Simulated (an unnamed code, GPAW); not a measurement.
**STM contrast on Ta2NS2 MXene monolayer**

Wanted: filled- and empty-state images of Ta2NS2 MXene monolayer, with its work function.

Calculated with GPAW 26.7.0 and the unnamed code; unnamed-code plane waves; layer without images along its normal, relaxation of atoms and in-plane cell, in the first sound run; inputs show where later runs differ.

### Step 1. Starting point

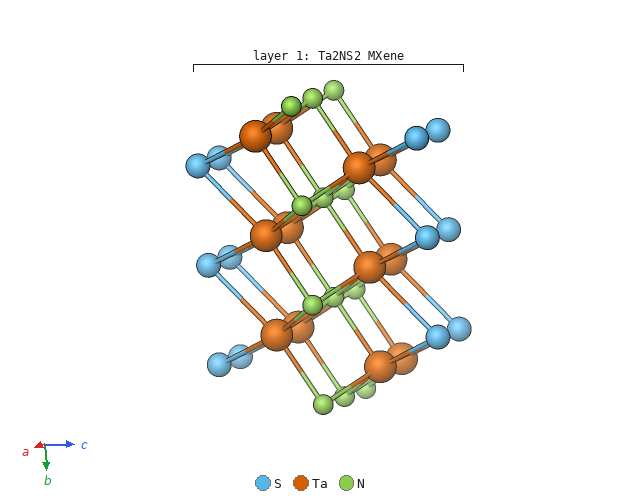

Start, viewed from the side, with the c axis across the page; sulfur blue, tantalum orange, nitrogen green. 2×3×1 cells are drawn. Some periodic images of atoms are drawn too.

The cell holds 5 atoms: 2 S, 2 Ta and 1 N. Its edges and angles: a = 3.155 Å, b = 3.155 Å, c = 24.144 Å, α = 90.0°, β = 90.0°, γ = 120.0°. Vacuum lies along c.

As a file:

```cif
data_structure
_symmetry_space_group_name_H-M 'P 1'
_symmetry_Int_Tables_number 1
_cell_length_a 3.1546
_cell_length_b 3.1546
_cell_length_c 24.1442
_cell_angle_alpha 90.000
_cell_angle_beta 90.000
_cell_angle_gamma 120.000
_cell_volume 208.08
loop_
_atom_site_label
_atom_site_type_symbol
_atom_site_fract_x
_atom_site_fract_y
_atom_site_fract_z
_atom_site_occupancy
S1 S 0.33333 0.66667 0.37276 1
Ta2 Ta 0.66667 0.33333 0.44845 1
N3 N 0.00000 0.00000 0.50000 1
Ta4 Ta 0.33333 0.66667 0.55155 1
S5 S 0.66667 0.33333 0.62724 1
```

### Step 2. Relaxation

The atoms are relaxed first, since the surface dipole, and with it the work function, follows the positions of the outer layers.

The input, input.yaml:

```yaml
crystal:
  lattice:
    - [3.15458, 0.0, 0.0]
    - [-1.57729, 2.7319464183, 0.0]
    - [0.0, 0.0, 24.1441631042]
  atoms:
    - { symbol: S, position: [0.3333333333, 0.6666666667, 0.3727609013] }
    - { symbol: Ta, position: [0.6666666667, 0.3333333333, 0.4484466197], spin: 1.0 }
    - { symbol: "N", position: [0.0, 0.0, 0.5] }
    - { symbol: Ta, position: [0.3333333333, 0.6666666667, 0.5515533803], spin: 1.0 }
    - { symbol: S, position: [0.6666666667, 0.3333333333, 0.6272390987] }
  periodic: [true, true, false]
magnetization:
  spin_polarized: true
kpoints:
  mp_grid: { grid: [12, 12, 1] }
hamiltonian:
  xc: pbe
scf:
  occupations: { method: fermi_dirac, width: 0.05 }
relax:
  f_tol: 0.01
  max_steps: 90
  cell: {}
```

The run is started by

```bash
$ dft run input.yaml --threads 4 --pin off --max-ram 8192MiB --backend cpu --events-out ev --progress --plain --runs-dir out
```

Numbers of over 12 decimals in the logs are rounded to 6 here.

The program printed:

```text
Warning: crystal.periodic: the lattice vector that does not repeat stood 0.000° off the slab's normal, 24.144 Å along it as the deck builds it. The run solves the slab on a vector along the normal, 36.088 Å long, with every atom where it was (on the deck's vector they left 18.00 Å outside them, and the widest stretch free of ions among them is 1.83 Å). A fractional position that the run reports is one of the run's ce [...]
crystal.periodic: the lattice vector that does not repeat stood 0.000° off the slab's normal, 24.144 Å along it as the deck builds it. The run solves the slab on a vector along the normal, 36.088 Å long, with every atom where it was (on the deck's vector they left 18.00 Å outside them, and the widest stretch free of ions among them is 1.83 Å). A fractional position that the run reports is one of the run's cell, which [...]
Engine: dft, x86_64-unknown-linux-gnu
Pseudopotentials: kind: paw
Pseudopotential: S, paw, valence charge 6, recommended cutoff 420 eV (normal), S.paw
Pseudopotential: Ta, paw, valence charge 13, recommended cutoff 420 eV (normal), Ta.paw
Pseudopotential: N, paw, valence charge 5, recommended cutoff 420 eV (normal), N.paw
Functional definition: PBE
  parameter kappa = 0.804
  parameter beta = 0.066725
  exchange = pbe_x(kappa = kappa, mu = beta*pi^2/3)
  correlation = pbe_c(beta = beta)
Crystal: 5 atoms, lattice volume = 311.014 Å³
Basis set: ecut = 420 eV, 6001 PW (Γ), exchange–correlation on 48×48×486 points (8 copies of the dense FFT grid, shifted against one another)
Bands: 28, of which v1, the nominal top of the filled ones, is band 22 counted from 1 (21 counted from 0)
Symmetry: 12 space group operations
Space group: P-3m1 (ITA 164), of the structure as read, at distance tolerance 6.8e-5 Å
Magnetic group: BNS 164.85 (UNI 1315), of the structure as read, at distance tolerance 6.8e-5 Å
k-points: 19 of 144
Non-local potential: S, projectors of the file, l = 0: 2, l = 1: 2, l = 2: 2
Non-local potential: Ta, projectors of the file, l = 0: 3, l = 1: 2, l = 2: 2, l = 3: 1
Non-local potential: N, projectors of the file, l = 0: 2, l = 1: 2, l = 2: 1
PAW form: soft (Blöchl's): semilocal exchange-correlation on the pseudo side does not see the compensation charge
PAW one-centre angular grid: S, 110 points (default); XC on 64 Gauss nodes
PAW one-centre angular grid: Ta, 590 points (default); XC on 64 Gauss nodes
PAW one-centre angular grid: N, 110 points (default); XC on 64 Gauss nodes
Initial density: superposition of atomic densities (neutral atoms: chi_scale 0, normalization atom)
Starting moments: Σ|m| = 2 μB on 2 of 5 sites
Initial wavefunctions: pseudopotential atomic-orbital guess
Functional: x = pbe(κ = 0.804, μ = 0.219515), c = pbe(β = 0.066725)
SCF iter   1: F=—  HF=-22058.794833 eV  |F-HF|=—  |Δ(HF+E_count)|=         —  Δρ=2.47e-2 (↑2.47e-2 ↓2.11e-2)  dr2=7.93e0  dr2_m=1.26e-1  M=0.713 μB ∫|m|=0.875 μB  β_m=0.30  ethr=3.10e-3  ⟨swp⟩=13.3  Hψ=8268  notcnv=0
Mixer restart at iter 1: flushing history
preconditioner: auto → LDOS  [metal: Δε(μ)=0.066 eV  Ē_g=9.483 eV  σ=0.050 eV  W_gap=0.32  n_scr=22 (ndim 8)  ℏωp=10.9 eV  f_vac=0.723  D(μ)=2.54/eV (n_scr^D=12)]
spin=Collinear: LDOS preconditioning applied to the charge; magnetization (m = ρ↑ − ρ↓) channel mixes plain (no charge-response kernel on spin).
SCF iter   2: F=—  HF=-22057.627386 eV  |F-HF|=—  |Δ(HF+E_count)|=    1.17e0  Δρ=1.70e-2 (↑1.70e-2 ↓1.42e-2)  dr2=3.69e0  dr2_m=8.09e-2  M=0.554 μB ∫|m|=0.734 μB  β_m=0.58  ethr=3.10e-3  ⟨swp⟩=3.0  Hψ=2276  notcnv=0  defer=36
SCF iter   3: F=—  HF=-22056.898410 eV  |F-HF|=—  |Δ(HF+E_count)|=   7.29e-1  Δρ=2.79e-3 (↑2.79e-3 ↓2.71e-3)  dr2=5.73e-2  dr2_m=7.95e-3  M=0.229 μB ∫|m|=0.364 μB  β_m=0.60  ethr=3.10e-3  ⟨swp⟩=4.9  Hψ=2850  notcnv=0  defer=36
SCF iter   4: F=—  HF=-22056.938001 eV  |F-HF|=—  |Δ(HF+E_count)|=         —  Δρ=2.03e-3 (↑2.03e-3 ↓1.76e-3)  dr2=4.44e-3  dr2_m=8.18e-3  M=0.072 μB ∫|m|=0.150 μB  β_m=0.60  ethr=1.33e-4  ⟨swp⟩=4.5  Hψ=2894  notcnv=0  defer=24
SCF iter   5: F=—  HF=-22056.941185 eV  |F-HF|=—  |Δ(HF+E_count)|=   3.18e-3  Δρ=9.35e-4 (↑9.35e-4 ↓8.42e-4)  dr2=5.05e-4  dr2_m=2.08e-3  M=0.038 μB ∫|m|=0.085 μB  β_m=0.80  ethr=1.03e-5  ⟨swp⟩=3.6  Hψ=2487  notcnv=0  defer=24
SCF iter   6: F=—  HF=-22056.942635 eV  |F-HF|=—  |Δ(HF+E_count)|=   1.45e-3  Δρ=2.07e-4 (↑1.37e-4 ↓2.07e-4)  dr2=1.08e-4  dr2_m=7.14e-5  M=0.007 μB ∫|m|=0.020 μB  β_m=0.82  ethr=1.17e-6  ⟨swp⟩=3.5  Hψ=2589  notcnv=0  defer=24
SCF iter   7: F=—  HF=-22056.942690 eV  |F-HF|=—  |Δ(HF+E_count)|=   5.55e-5  Δρ=5.19e-5 (↑5.19e-5 ↓4.77e-5)  dr2=5.22e-6  dr2_m=5.98e-6  M=0.002 μB ∫|m|=0.006 μB  β_m=0.84  ethr=2.52e-7  ⟨swp⟩=3.3  Hψ=2374  notcnv=0  defer=24
SCF iter   8: F=—  HF=-22056.942703 eV  |F-HF|=—  |Δ(HF+E_count)|=   1.28e-5  Δρ=1.39e-5 (↑1.39e-5 ↓1.17e-5)  dr2=7.65e-7  dr2_m=3.05e-7  M=0.000 μB ∫|m|=0.001 μB  β_m=0.83  ethr=1.21e-8  ⟨swp⟩=3.7  Hψ=2704  notcnv=0  defer=24
SCF iter   9: F=—  HF=-22056.942704 eV  |F-HF|=—  |Δ(HF+E_count)|=   8.42e-7  Δρ=3.22e-6 (↑2.84e-6 ↓3.22e-6)  dr2=3.51e-8  dr2_m=2.10e-8  M=-0.000 μB ∫|m|=0.000 μB  β_m=0.90  ethr=1.78e-9  ⟨swp⟩=3.1  Hψ=2303  notcnv=0  defer=24
SCF iter  10: F=—  HF=-22056.942704 eV  |F-HF|=—  |Δ(HF+E_count)|=   1.24e-7  Δρ=7.71e-7 (↑7.71e-7 ↓5.90e-7)  dr2=2.81e-9  dr2_m=1.05e-9  M=-0.000 μB ∫|m|=0.000 μB  β_m=0.95  ethr=8.17e-11  ⟨swp⟩=3.7  Hψ=2674  notcnv=0  defer=24
SCF iter  11: F=—  HF=-22056.942704 eV  |F-HF|=—  |Δ(HF+E_count)|=   1.96e-8  Δρ=1.86e-7 (↑1.86e-7 ↓1.75e-7)  dr2=7.48e-11  dr2_m=6.83e-11  M=-0.000 μB ∫|m|=0.000 μB  β_m=0.95  ethr=6.54e-12  ⟨swp⟩=3.6  Hψ=2408  notcnv=0  defer=24
SCF iter  12: F=-22056.942704 eV  HF=-22056.942704 eV  |F-HF|=9.46e-11  |Δ(HF+E_count)|=  5.31e-10  Δρ=5.66e-8 (↑2.90e-8 ↓5.66e-8)  dr2=1.90e-11  dr2_m=3.61e-12  M=-0.000 μB ∫|m|=0.000 μB  ethr=1.00e-12  ⟨swp⟩=1.4  Hψ=3564  notcnv=0
WARN: the starting moments were not kept: the SCF closed with an absolute magnetisation of 3.0e-6 μB, where they sum to 2 μB in size (2 sites). That is at most 0.1 of that sum. Measured as dr2_m measures the in/out step, that magnetisation stands 8.3e-13 eV from none, at or under the dr2_threshold of 1.0e-7 eV: it is no larger than a step whose dr2_m would equal this threshold. The system may hold no moment; this SCF [...]
SCF 1 converged in 12 iterations: F = -22056.942704 eV  dr2 = 1.90e-11
  greatest PAW one-centre occupation: 0.999 electrons in one spin orbital (limit 2), on the Ta atom at site 3 (counted from 0), in its partial waves of l = 0
[...]
SCF 3 converged in 11 iterations: F = -22057.738844 eV  dr2 = 1.47e-10
relax step   3: F+E_penalty+E_count = -22057.73884443 eV  Δ(F+E_penalty+E_count) = -2.542e-1 eV  max|allowed force component| = 9.098e-1 eV/Å  Δτ_max = 0.1951 Å  P = +0.896 N/m  Ω = 345.067 Å³  energy of the carried Pulay correction = -7.888e-3 eV  fix = [c, alpha, beta]  reactions: c +0.000 N/m  (11 SCF iters, dr2 threshold 5.00e-7 eV, accepted)
[...]
relax step   4: F+E_penalty+E_count = -22057.77940492 eV  Δ(F+E_penalty+E_count) = -4.056e-2 eV  max|allowed force component| = 1.167e-1 eV/Å  Δτ_max = 0.0569 Å  P = -0.156 N/m  Ω = 341.827 Å³  energy of the carried Pulay correction = -7.173e-3 eV  fix = [c, alpha, beta]  reactions: c -0.000 N/m  (9 SCF iters, dr2 threshold 5.00e-7 eV, accepted)
[...]
relax step   5: F+E_penalty+E_count = -22057.78091061 eV  Δ(F+E_penalty+E_count) = -1.506e-3 eV  max|allowed force component| = 4.744e-3 eV/Å  Δτ_max = 0.0139 Å  P = -0.028 N/m  Ω = 342.660 Å³  energy of the carried Pulay correction = -7.357e-3 eV  fix = [c, alpha, beta]  reactions: c -0.000 N/m  (8 SCF iters, dr2 threshold 5.00e-7 eV, accepted)
[...]
relax step   6: F+E_penalty+E_count = -22057.79391120 eV  Δ(F+E_penalty+E_count) = -1.300e-2 eV  max|allowed force component| = 4.053e-3 eV/Å  Δτ_max = 0.0000 Å  P = +0.182 N/m  Ω = 342.660 Å³  fix = [c, alpha, beta]  reactions: c +0.000 N/m  stress off target by 1.82e-1 N/m on what of the cell is left free  SCF on the basis re-selected at this cell (its energy is not comparable with the rows above)  (9 SCF iters)
[...]
relax step   7: F+E_penalty+E_count = -22057.79389568 eV  Δ(F+E_penalty+E_count) = +1.552e-5 eV  max|allowed force component| = 1.605e-3 eV/Å  Δτ_max = 0.0007 Å  P = +0.024 N/m  Ω = 343.023 Å³  energy of the carried Pulay correction = -7.593e-5 eV  fix = [c, alpha, beta]  reactions: c +0.000 N/m  (7 SCF iters, dr2 threshold 3.19e-8 eV, accepted)
iter 1 solved again at ethr=1.47e-7 eV; its pass at ethr=3.10e-3 eV (dr2=6.30e-5 eV) is discarded
SCF iter   1: F=—  HF=-22057.793652 eV  |F-HF|=—  |Δ(HF+E_count)|=         —  Δρ=8.03e-6 (↑8.03e-6 ↓8.03e-6)  dr2=1.97e-8  dr2_m=5.50e-12  M=0.000 μB ∫|m|=0.000 μB  β_m=0.65  ethr=1.47e-7  ⟨swp⟩=7.2  Hψ=14514  notcnv=0
eigensolver tolerance schedule: the retry pair's looser diagonalisation over-reported the residual by 3205.84 of it (diagonalisation noise at 0.18 of the residual, at the tolerance the schedule requests for it); recorded, not acted on — ethr = c·dr2/N_el stays at c = 1.0e-1
preconditioner: auto → Resta (q_TF=auto, 1.930 Å⁻¹)  ε∞=2.4  [insulator: Δε(μ)=0.175 eV  Ē_g=8.889 eV  σ=0.050 eV  W_gap=0.61  n_scr=22 (ndim 8)  ℏωp=10.4 eV  f_vac=0.748  D(μ)=1.19/eV (n_scr^D=8)  ε∞_Penn≈2.4  vacuum switching on, ρ_ref=5.7e-3 e/Å³]
spin=Collinear: Resta preconditioning applied to the charge; magnetization (m = ρ↑ − ρ↓) channel mixes plain (no charge-response kernel on spin).
SCF iter   2: F=—  HF=-22057.793885 eV  |F-HF|=—  |Δ(HF+E_count)|=   2.33e-4  Δρ=2.82e-6 (↑2.82e-6 ↓2.82e-6)  dr2=2.94e-9  dr2_m=1.55e-12  M=-0.000 μB ∫|m|=0.000 μB  β_m=0.62  ethr=4.57e-11  ⟨swp⟩=6.0  Hψ=4190  notcnv=0
SCF iter   3: F=—  HF=-22057.793946 eV  |F-HF|=—  |Δ(HF+E_count)|=   6.04e-5  Δρ=4.00e-7 (↑3.99e-7 ↓4.00e-7)  dr2=9.31e-10  dr2_m=2.26e-13  M=-0.000 μB ∫|m|=0.000 μB  β_m=0.55  ethr=6.84e-12  ⟨swp⟩=5.1  Hψ=2526  notcnv=0
SCF iter   4: F=—  HF=-22057.793954 eV  |F-HF|=—  |Δ(HF+E_count)|=   8.78e-6  Δρ=9.36e-8 (↑9.36e-8 ↓8.60e-8)  dr2=2.46e-10  dr2_m=1.06e-13  M=-0.000 μB ∫|m|=0.000 μB  β_m=0.46  ethr=2.16e-12  ⟨swp⟩=4.7  Hψ=2426  notcnv=0
SCF iter   5: F=—  HF=-22057.793954 eV  |F-HF|=—  |Δ(HF+E_count)|=   1.61e-7  Δρ=3.46e-8 (↑3.46e-8 ↓2.81e-8)  dr2=2.97e-11  dr2_m=7.75e-14  M=-0.000 μB ∫|m|=0.000 μB  β_m=0.73  ethr=1.00e-12  ⟨swp⟩=2.6  Hψ=1460  notcnv=0
SCF iter   6: F=-22057.793955 eV  HF=-22057.793955 eV  |F-HF|=5.12e-9  |Δ(HF+E_count)|=   4.95e-8  Δρ=9.78e-9 (↑9.78e-9 ↓8.54e-9)  dr2=4.53e-12  dr2_m=3.86e-15  M=-0.000 μB ∫|m|=0.000 μB  ethr=1.00e-12  ⟨swp⟩=9.1  Hψ=7530  notcnv=0
the starting moments were not kept: the SCF closed with an absolute magnetisation of 1.2e-7 μB, where they sum to 2 μB in size (2 sites). That is at most 0.1 of that sum. Measured as dr2_m measures the in/out step, that magnetisation stands 1.0e-15 eV from none, at or under the dr2_threshold of 1.9e-11 eV: it is no larger than a step whose dr2_m would equal this threshold.
SCF 8 converged in 6 iterations: F = -22057.793955 eV  dr2 = 4.53e-12
relax step   8: F+E_penalty+E_count = -22057.79395454 eV  Δ(F+E_penalty+E_count) = -5.886e-5 eV  max|allowed force component| = 1.608e-3 eV/Å  Δτ_max = 0.0000 Å  P = +0.025 N/m  Ω = 343.023 Å³  fix = [c, alpha, beta]  reactions: c +0.000 N/m  stress off target by 2.47e-2 N/m on what of the cell is left free  SCF on the basis re-selected at this cell (its energy is not comparable with the rows above)  (6 SCF iters)
basis re-selected at this cell: Δ(F+E_penalty+E_count) = -5.886e-5 eV, ΔP = +0.000 N/m vs the last step (what re-selecting the basis moved, of the pressure what is left beyond the Pulay correction that the steps carried, after the strain that the cell walked since its last selection, with what the two solves' SCF thresholds leave and, on support functions, any second-order correction that the steps lacked; it is no m [...]
SCF converged after 6 iterations
Magnetization: -0.0000 μB (21.5000 up, 21.5000 down)
Absolute magnetization: 0.0000 μB (∫|ρ↑−ρ↓|, with the PAW one-centre terms)
Spin contamination: 0.0000 ħ² per cell (⟨S²⟩ above its minimum at these occupations)
Per-site moments (μB) at R_I (Å): [(1.3984379370111398e-8, 1.025056), (-1.328528724105148e-8, 0.918120), (1.5843135135226075e-8, 0.918120), (-1.3285287297784819e-8, 0.918120), (1.3984379192695848e-8, 1.025056)]
Free energy (F): -22057.793955 eV
Harris-Foulkes:  -22057.793955 eV  (|F-HF|=5.12e-9)
Internal energy: -22057.783849 eV  (E = F + TS)
E sigma→0 (E₀):  -22057.788902 eV
Entropy (-TS):   -0.010106 eV (-2.021 meV/atom)
Fermi energy:    -5.083646 eV
--- Per-component energies (eV) ---
  E_band       = -1099.983329
  E_kinetic    = 1078.297513
  E_local      = -124775.540983  (includes V_loc(G=0)·N_el)
  E_nonlocal   = 131.019128
  E_hartree    = 61691.488404
  E_xc         = -692.841219
  E_vxc        = -661.554882  (∫ρ·V_xc dr)
  E_paw        = -18121.108106  (= ΣΔE_a)
  E_vpaw       = -255.181082  (= ΣTr[D̂ρ^β])
  E_aug_tail   = 0.000370  (compensation charges beyond the density's cutoff)
  E_ewald      = 58630.901045
  E_smearing   = -0.010106  (= −TS)
  E_closure    = 0.000000  (closes the sum)
  Σ components = -22057.793955   (vs F -22057.793955, Δ=0.00e0)
--- Forces (eV/Å), atoms counted from 1 ---
  atom   1  S     -0.00000000     0.00000000     0.00014543
  atom   2  Ta    -0.00000000    -0.00000000    -0.00160754
  atom   3  N     -0.00000000     0.00000000     0.00000000
  atom   4  Ta    -0.00000000     0.00000000     0.00160754
  atom   5  S      0.00000000    -0.00000000    -0.00014543
  max |Σ_I F_I| component: 1.27e-17 eV/Å
--- 2D stress c σ (N/m, compression-positive) ---
        0.024657       0.000000      -0.000000
        0.000000       0.024657      -0.000000
       -0.000000      -0.000000       0.000000
  P = ½ c Tr σ = 0.0247 N/m
--- Relaxed structure (6 steps of the walk, 6 accepted, 2 SCFs on fresh bases) ---
  F+E_penalty+E_count = -22057.79395454 eV   max|allowed force component| = 1.608e-3 eV/Å   (the final SCF, on the basis selected at the relaxed cell)
  cell:  # Å, volume = 343.0227 Å³
    - [3.312934, 0.0, 0]
    - [-1.656467, 2.869085, 0]
    - [0, 0, 36.088326]
  atoms:
    - { symbol: S, position: [0.333333, 0.666667, 0.259018] }
    - { symbol: Ta, position: [0.666667, 0.333333, 0.302976] }
    - { symbol: N, position: [0, 0, 0.334515] }
    - { symbol: Ta, position: [0.333333, 0.666667, 0.366053] }
    - { symbol: S, position: [0.666667, 0.333333, 0.410012] }
```

It took 57 s on 4 threads of Intel Xeon 6975P-C (Granite Rapids), shared host; peak memory 0.93 GiB.

The steps of the relaxation:

| step | energy less that of the first step (eV) | largest force component (eV/Å) | volume (Å³) |
| --- | --- | --- | --- |
| 1 | 0.0000 | 2.2617 | 311.01 |
| 2 | -0.5420 | 0.9525 | 317.93 |
| 3 | -0.7961 | 0.9098 | 345.07 |
| 4 | -0.8367 | 0.1167 | 341.83 |
| 5 | -0.8382 | 0.0047 | 342.66 |
| 6* | -0.8512 | 0.0041 | 342.66 |
| 7 | -0.8512 | 0.0016 | 343.02 |
| 8* | -0.8513 | 0.0016 | 343.02 |

Relaxation steps marked * repeat the geometry before them on a plane-wave basis chosen anew for their cell, so energy and pressure can jump there.

Forces are held to the 12 operations that the run works with; a distortion that breaks them can't arise in this run.

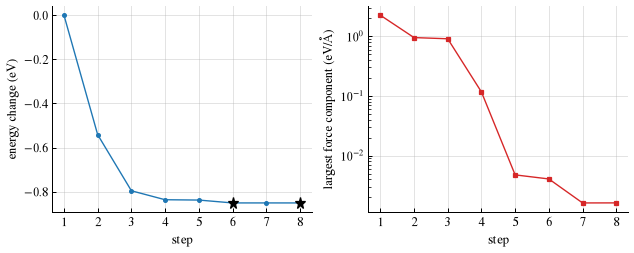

Energy and largest force along the relaxation. Stars mark steps on a basis chosen anew.

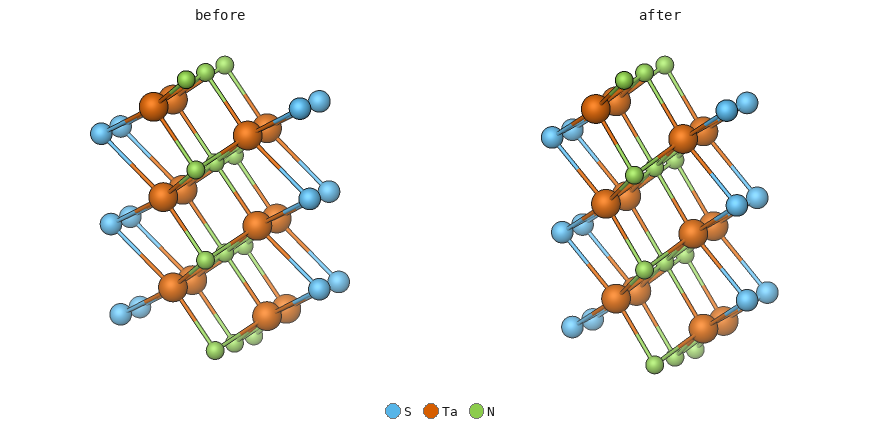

The structure before and after the relaxation, drawn at the same scale.

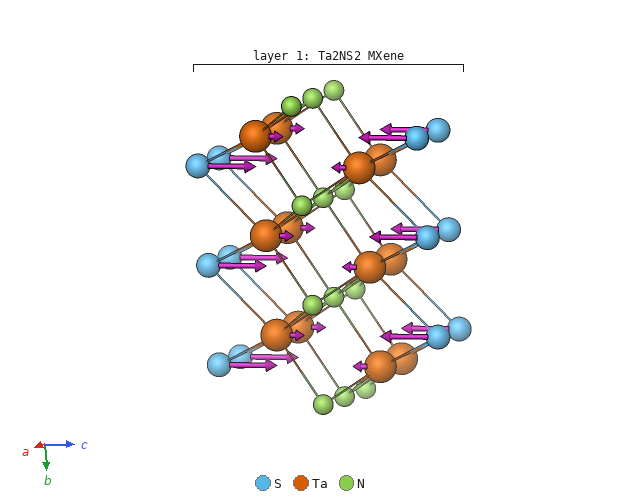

Displacements in the relaxation, exaggerated, measured against the changing cell; the longest in the cell stands for 0.35 Å. 2×3×1 cells are drawn. Some periodic images of atoms are drawn too.

| cell as run | before | after | change |
| --- | --- | --- | --- |
| a (Å) | 3.155 | 3.313 | +5.0 % |
| b (Å) | 3.155 | 3.313 | +5.0 % |

The atoms that moved most (Å, along periodic axes as changes of fractional coordinates times the final cell, across vacuum about the mean position):

| atom | dx | dy | dz | length |
| --- | --- | --- | --- | --- |
| S5 | 0.000 | 0.000 | -0.348 | 0.348 |
| S1 | 0.000 | 0.000 | 0.348 | 0.348 |
| Ta4 | 0.000 | 0.000 | -0.107 | 0.107 |
| Ta2 | 0.000 | 0.000 | 0.107 | 0.107 |

Final coordinates:

```xyz
5
Lattice="3.3129 0.0000 0.0000 -1.6565 2.8691 0.0000 0.0000 0.0000 36.0883" Properties=species:S:1:pos:R:3
S     0.0000    1.9127    9.3475
Ta    1.6565    0.9564   10.9339
N     0.0000    0.0000   12.0721
Ta    0.0000    1.9127   13.2103
S     1.6565    0.9564   14.7966
```

This step gave:

| Quantity | Value |
| --- | --- |
| free energy | -22057.7940 eV |
| smearing term TS | 0.01011 eV |
| symmetry operations | 12 |

The relaxation lowered the energy of the cell by 0.851 eV.

(Part 1 of 3 ends here.)

[Logs are printed without paths, hosts, clocks, repeated set-up lines and the standing remarks that a program may print on its own settings, such as how far it seeks lower states.]

[Hosts, paths, dates, database ids (printed as entryN), source tags and the programs' standing remarks are cut or masked in the printed files.]
